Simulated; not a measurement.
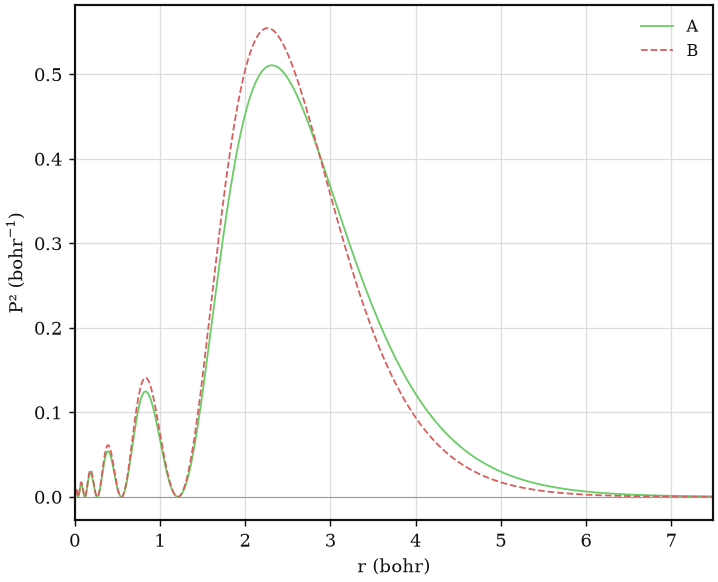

Two charge states of tennessine were computed: Ts²⁺ in [Rn] 5f14 6d10 7s2 7p3 (7p: 2 up, 1 down); Ts⁺ in [Rn] 5f14 6d10 7s2 7p4 (both spins equally filled). Method: scalar-relativistic Kohn-Sham, PBEsol, spin-polarised, spherical densities, finite nucleus; computed with the in-house radial solver.

The plot shows P² of the 7p up orbital in both runs (large components where relativistic).

Question: Which curve belongs to which run?

Answer: A is Ts⁺ in [Rn] 5f14 6d10 7s2 7p4 (both spins equally filled) (⟨r⟩ = 2.68 bohr, eigenvalue −13.4 eV); B is Ts²⁺ in [Rn] 5f14 6d10 7s2 7p3 (7p: 2 up, 1 down) (⟨r⟩ = 2.54 bohr, eigenvalue −21.8 eV). Fewer electrons screen less, so the orbital shrinks.

Run times: two timed runs behind this needed 0.41 s of wall time each, on one thread (processor not recorded).
